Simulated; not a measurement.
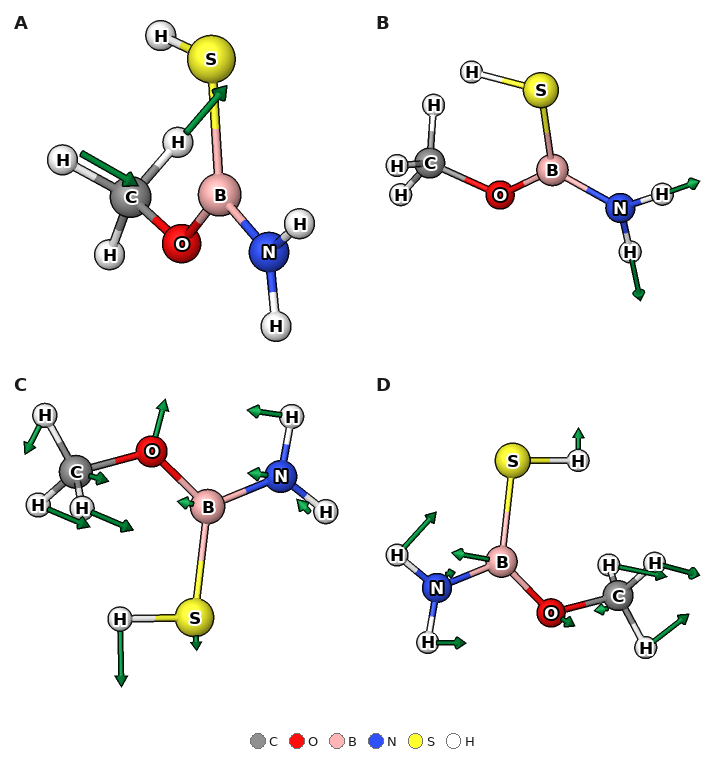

4 normal modes of one molecule or complex, as arrows. Harmonic vibrations computed with RKS PBE0-D4/def2-TZVP at a stationary point of the same level.

Match the panels to the wavenumbers 435 cm⁻¹, 1409 cm⁻¹, 3085 cm⁻¹, 3644 cm⁻¹.

Answer. A: 3085 cm⁻¹, out-of-phase stretching of 2 C–H bonds
B: 3644 cm⁻¹, in-phase stretching of 2 N–H bonds
C: 435 cm⁻¹, angle bending
D: 1409 cm⁻¹

The PBE0-D4/def2-TZVP vibrational analysis behind this (11 atoms in its input) took 2.3 min of wall time on 4 threads of Arm Neoverse V1. The host was shared, so the time is rough. The program was a development build.
